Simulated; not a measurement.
# CuO: single-point calculation (part 1 of 2)

The run: single-point calculation of CuO (8 atoms in the cell). Method and program: DFT PBEsol+U, scalar-relativistic, plane waves, PAW, Ueff = 1 eV on Cu atom 1 d; Ueff = 1 eV on Cu atom 2 d; Ueff = 1 eV on Cu atom 5 d; Ueff = 1 eV on Cu atom 6 d.

The structure was built on a prototype by a generator; it need not be a known phase. The run did not end well. It belongs to a series of runs on one base structure; here: antiferromagnetic directions held.

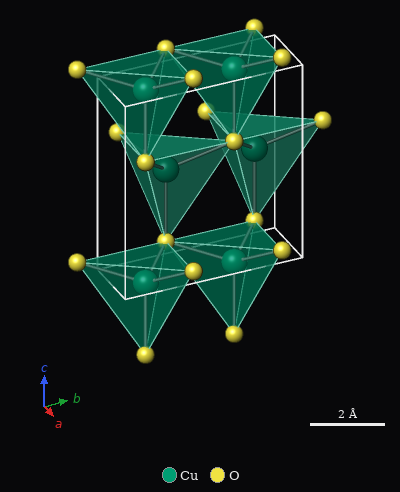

Figure 1. The structure (polyhedral view of the cell of the calculation, seen slightly off an axis; polyhedra are completed across the faces of the cell).

**Input file**
```yaml
crystal:
  lattice:
    - [3.28802443, 0.0, 0.0]
    - [-3.28802442, 5.69502536, 0.0]
    - [0.0, 0.0, 5.38502486]
  atoms:
    - { symbol: Cu, position: [0.6666666667, 0.1666666667, 0.0], spin: 1.0 }
    - { symbol: Cu, position: [0.3333333333, 0.3333333333, 0.5], spin: -1.0 }
    - { symbol: O, position: [0.6666666667, 0.1666666667, 0.6252] }
    - { symbol: O, position: [0.3333333333, 0.3333333333, 0.1252] }
    - { symbol: Cu, position: [0.6666666667, 0.6666666667, 0.0], spin: 1.0 }
    - { symbol: Cu, position: [0.3333333333, 0.8333333333, 0.5], spin: -1.0 }
    - { symbol: O, position: [0.6666666667, 0.6666666667, 0.6252] }
    - { symbol: O, position: [0.3333333333, 0.8333333333, 0.1252] }
basis:
  ecutwfc: 420
  ecutrho_ratio: 4
kpoints:
  mp_grid: { grid: [7, 7, 4] }
hamiltonian:
  xc: pbesol
  hubbard:
    sites:
      - { site: 0, l: d, u_eff: 1.0, starting_ns: [{ spin: up, occupation_matrix: s0up }, { spin: down, occupation_matrix: s0down }] }
      - { site: 1, l: d, u_eff: 1.0, starting_ns: [{ spin: up, occupation_matrix: s1up }, { spin: down, occupation_matrix: s1down }] }
      - { site: 4, l: d, u_eff: 1.0, starting_ns: [{ spin: up, occupation_matrix: s4up }, { spin: down, occupation_matrix: s4down }] }
      - { site: 5, l: d, u_eff: 1.0, starting_ns: [{ spin: up, occupation_matrix: s5up }, { spin: down, occupation_matrix: s5down }] }
    occupation_matrices:
      s0up:
        matrix:
          - [0.97, 0.0, 0.0, 0.0, 0.0]
          - [0.0, 0.97, 0.0, 0.0, 0.0]
          - [0.0, 0.0, 0.97, 0.0, 0.0]
          - [0.0, 0.0, 0.0, 0.97, 0.0]
          - [0.0, 0.0, 0.0, 0.0, 0.97]
      s0down:
        matrix:
          - [0.96561, 0.0, -0.03843, 0.05173, 0.0]
          - [0.0, 0.97, 0.0, 0.0, 0.0]
          - [-0.03843, 0.0, 0.63376, 0.45265, 0.0]
          - [0.05173, 0.0, 0.45265, 0.36063, 0.0]
          - [0.0, 0.0, 0.0, 0.0, 0.97]
      s1up:
        matrix:
          - [0.96561, 0.0, 0.03843, 0.05173, 0.0]
          - [0.0, 0.97, 0.0, 0.0, 0.0]
          - [0.03843, 0.0, 0.63376, -0.45265, 0.0]
          - [0.05173, 0.0, -0.45265, 0.36063, 0.0]
          - [0.0, 0.0, 0.0, 0.0, 0.97]
      s1down:
        matrix:
          - [0.97, 0.0, 0.0, 0.0, 0.0]
          - [0.0, 0.97, 0.0, 0.0, 0.0]
          - [0.0, 0.0, 0.97, 0.0, 0.0]
          - [0.0, 0.0, 0.0, 0.97, 0.0]
          - [0.0, 0.0, 0.0, 0.0, 0.97]
      s4up:
        matrix:
          - [0.97, 0.0, 0.0, 0.0, 0.0]
          - [0.0, 0.97, 0.0, 0.0, 0.0]
          - [0.0, 0.0, 0.97, 0.0, 0.0]
          - [0.0, 0.0, 0.0, 0.97, 0.0]
          - [0.0, 0.0, 0.0, 0.0, 0.97]
      s4down:
        matrix:
          - [0.96561, 0.0, -0.03843, 0.05173, 0.0]
          - [0.0, 0.97, 0.0, 0.0, 0.0]
          - [-0.03843, 0.0, 0.63376, 0.45265, 0.0]
          - [0.05173, 0.0, 0.45265, 0.36063, 0.0]
          - [0.0, 0.0, 0.0, 0.0, 0.97]
      s5up:
        matrix:
          - [0.96561, 0.0, 0.03843, 0.05173, 0.0]
          - [0.0, 0.97, 0.0, 0.0, 0.0]
          - [0.03843, 0.0, 0.63376, -0.45265, 0.0]
          - [0.05173, 0.0, -0.45265, 0.36063, 0.0]
          - [0.0, 0.0, 0.0, 0.0, 0.97]
      s5down:
        matrix:
          - [0.97, 0.0, 0.0, 0.0, 0.0]
          - [0.0, 0.97, 0.0, 0.0, 0.0]
          - [0.0, 0.0, 0.97, 0.0, 0.0]
          - [0.0, 0.0, 0.0, 0.97, 0.0]
          - [0.0, 0.0, 0.0, 0.0, 0.97]
    ns_hold: { iters: 8 }
scf:
  occupations: { method: gaussian, width: 0.05 }
  lower_state_search: "off"
  max_iter: 150
output:
  forces: true
  stress: true
  eigenvalues: true
  populations: true
  hubbard:
    sites:
      - { site: 0, l: d }
      - { site: 1, l: d }
      - { site: 4, l: d }
      - { site: 5, l: d }
magnetization:
  spin_polarized: true
  spin_locking: { lock_directions: true }
```

Hardware: 4 threads of Arm Neoverse V2, 24 GiB of memory available, shared host.

Command:
```bash
dft run input.yaml --threads 4 --pin off --max-ram 6144MiB --backend cpu --events-out ev --progress --plain --runs-dir out
```

**Log**
```
Warning: output.stress: scf.convergence.dr2_threshold = 1e-7 eV (the SCF's general default) is looser than the 8e-10 eV advised for a printed stress (1e-10 eV for each atom of the cell: 8). What an SCF threshold leaves in a stress goes as its square root, and in the free energy as the threshold itself, and one threshold admits the most on a small cell: of the crystals measured, under no hybrid functional and no lock of the moments, on runs that ended without the residual-converged pass, on stresses that held no estimate of that error, the worst erred by over 100 MPa in a component at 1e-7 eV an atom and by under 5 at 1e-10. Set scf.convergence.dr2_threshold to 8e-10 eV or tighter. The threshold is an SCF's pass mark: one that does not reach it within its budget of iterations ends unconverged, or closes short of it on a stop that the run arms, and scf.convergence.dr2_threshold's page says what that costs each kind of run
Warning: output.stress: the lock of the moments that magnetization.spin_locking holds to the close lets an SCF meet its threshold on dr2 anywhere within the lock's freeze window, and the stress can move with the moments there: no threshold on dr2 bounds that. The window is the square root of the freeze energy over magnetization.spin_locking.lambda. Set magnetization.spin_locking.freeze_energy_tol to 1e-7 of magnetization.spin_locking.lambda or tighter (1e-7 eV at magnetization.spin_locking.lambda's default), and hold the SCF's own gates tight with it: the threshold on dr2 and, on a non-collinear run, whose gate on the magnetisation can be let go, scf.convergence.magnetization_residual_energy_tol, under 2e-7 eV over the cell's volume in cubic angstroms (a run under these bars is not thereby shown to hold its stress)
Cu: projections on atomic orbitals take those of the free atom [Ne] 3s2 3p6 3d10 4s1, of charge +0.00 (hamiltonian.pseudopotentials.projection_atoms); the dataset's partial waves leave at most 2.0e-6 of an orbital's norm unspanned inside its sphere
O: projections on atomic orbitals take those of the free atom [He] 2s2 2p4, of charge +0.00 (hamiltonian.pseudopotentials.projection_atoms); the dataset's partial waves leave at most 1.9e-8 of an orbital's norm unspanned inside its sphere
Engine: dft, aarch64-unknown-linux-gnu
Pseudopotentials: kind: paw
Pseudopotential: Cu, paw, valence charge 19, recommended cutoff 420 eV (normal), Cu.paw
Pseudopotential: O, paw, valence charge 6, recommended cutoff 420 eV (normal), O.paw
Functional definition: PBEsol
  exchange = pbesol_x
  correlation = pbesol_c
Crystal: 8 atoms, lattice volume = 100.837 Å³
Basis set: ecut = 420 eV, 1941 PW (Γ), exchange–correlation on 48×90×72 points (8 copies of the dense FFT grid, shifted against one another)
Bands: 63, of which v1, the nominal top of the filled ones, is band 50 counted from 1 (49 counted from 0)
Symmetry: 4 space group operations
Space group: P3m1 (ITA 156), of the structure as read, at distance tolerance 4.7e-5 Å
Magnetic group: BNS 186.206 (UNI 1436), of the structure as read, at distance tolerance 4.7e-5 Å
k-points: 60 of 196 (time reversal used)
Non-local potential: Cu, projectors of the file, l = 0: 3, l = 1: 2, l = 2: 3, l = 3: 1
Non-local potential: O, projectors of the file, l = 0: 2, l = 1: 2, l = 2: 1
PAW form: soft (Blöchl's): semilocal exchange-correlation on the pseudo side does not see the compensation charge
PAW frozen core: Cu, regenerated for the run's functional, and the local potential with it (the file was generated under x = pbe(κ = 0.804, μ = 0.2195149727645171), c = pbe(β = 0.06672455060314922))
PAW frozen core: O, regenerated for the run's functional, and the local potential with it (the file was generated under x = pbe(κ = 0.804, μ = 0.2195149727645171), c = pbe(β = 0.06672455060314922))
PAW one-centre angular grid: Cu, 590 points (default); XC on 64 Gauss nodes
PAW one-centre angular grid: O, 110 points (default); XC on 64 Gauss nodes
Initial density: superposition of atomic densities (chi_scale 0.1, normalization cell, long waves kept (reshape's long-wave potential 0.00 eV rms))
Starting moments: Σ|m| = 4 μB on 4 of 8 sites
Starting magnetic order: altermagnet, g-wave, bulk spin-momentum locking; spin-degenerate planes through Γ normal to [0 0 1], [1 1 0] of the run's lattice
Initial wavefunctions: pseudopotential atomic-orbital guess
Functional: x = pbesol(κ = 0.804, μ = 0.12345679012345678), c = pbesol(β = 0.046)
iter 1 solved again at ethr=1.26e-3 eV; its pass at ethr=3.10e-3 eV (dr2=1.26e0 eV) is discarded
```

The run behind this (8 atoms in its input) was stopped at its time limit after 1.7 min of wall time on 4 threads of Arm Neoverse V2. The machine was shared, so the time is rough. The program was a development build.
